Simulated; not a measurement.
## Run report: Si$_{8}$O, single-point calculation (part 1 of 3)

- system: Si$_{8}$O (slab, 9 atoms in the cell)
- method: DFT PBE+D3(BJ), scalar-relativistic, plane waves, PAW, PAW set soft_1

The run did not end well. Figures and captions count atoms from 1; the log counts them from 0 in places.

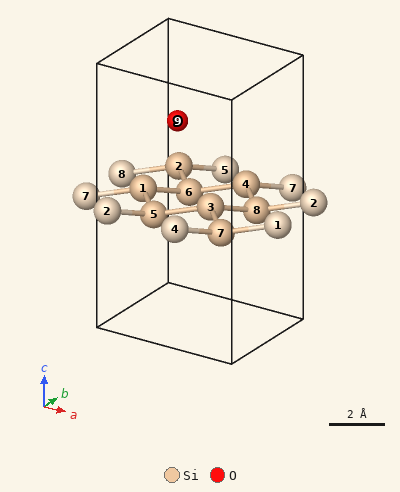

The structure (ball-and-stick view of the cell of the calculation, with the vacuum cut short, seen slightly off an axis; neighbours outside the cell are drawn fainter; atoms are numbered from 1 in the order of the input).

**Input**
```yaml
crystal:
  lattice:
    - [7.6950509495, 0.0, 0.0]
    - [-3.8475254748, 6.6641096057, 0.0]
    - [0.0, 0.0, 17.8707979143]
  atoms:
    - { symbol: Si, position: [0.1666666667, 0.3333333333, 0.2501733798] }
    - { symbol: Si, position: [0.1666666667, 0.8333333333, 0.2501733798] }
    - { symbol: Si, position: [0.6666666667, 0.3333333333, 0.2501733798] }
    - { symbol: Si, position: [0.6666666667, 0.8333333333, 0.2501733798] }
    - { symbol: Si, position: [0.3333333333, 0.1666666667, 0.2238288418] }
    - { symbol: Si, position: [0.3333333333, 0.6666666667, 0.2238288418] }
    - { symbol: Si, position: [0.8333333333, 0.1666666667, 0.2238288418] }
    - { symbol: Si, position: [0.8333333333, 0.6666666667, 0.2238288418] }
    - { symbol: O, position: [0.3333333333, 0.5, 0.390066406], spin: 2.0 }
basis:
  ecutwfc: 420
kpoints:
  mp_grid: { grid: [6, 6, 1] }
hamiltonian:
  xc: pbe
  pseudopotentials: { kind: paw, paw: { folder: soft_1 } }
  dispersion: d3bj
scf:
  occupations: { method: gaussian, width: 0.1 }
output:
  forces: true
  eigenvalues: true
  populations: true
magnetization:
  spin_polarized: true
efield:
  axis: 3
  dipole_correction: true
  ramp_width: 0.04
```

Run on 1 thread of Arm Neoverse N1, 98 GiB of memory available, shared host.

Command:
```bash
dft run input.yaml --threads 1 --pin off --max-ram 3072MiB --backend cpu --events-out ev --progress --plain --runs-dir out
```

**Output**
```
Engine: dft, aarch64-unknown-linux-gnu
Pseudopotentials: kind: paw
Pseudopotential: Si, paw, valence charge 4, recommended cutoff 420 eV (normal), [file]
Pseudopotential: O, paw, valence charge 6, recommended cutoff 420 eV (normal), [file]
Functional definition: PBE
  parameter kappa = 0.804
  parameter beta = 0.06672455060314922
  exchange = pbe_x(kappa = kappa, mu = beta*pi^2/3)
  correlation = pbe_c(beta = beta)
Crystal: 9 atoms, lattice volume = 916.426 Å³
Basis set: ecut = 420 eV, 17873 PW (Γ), exchange–correlation on 108×108×240 points (8 copies of the dense FFT grid, shifted against one another)
Bands: 29, of which v1, the nominal top of the filled ones, is band 19 counted from 1 (18 counted from 0)
Symmetry: 1 space group operations
k-points: 20 of 36 (time reversal used)
Non-local potential: Si, projectors of the file, l = 0: 2, l = 1: 2, l = 2: 1
Non-local potential: O, projectors of the file, l = 0: 2, l = 1: 2, l = 2: 1
PAW form: soft (Blöchl's): semilocal exchange-correlation on the pseudo side does not see the compensation charge
PAW one-centre angular grid: Si, 110 points (default); XC on 64 Gauss nodes
PAW one-centre angular grid: O, 110 points (default); XC on 64 Gauss nodes
Starting moments: Σ|m| = 2 μB on 1 of 9 sites
Initial wavefunctions: pseudopotential atomic-orbital guess
Functional: x = pbe(κ = 0.804, μ = 0.2195149727645171), c = pbe(β = 0.06672455060314922)
```
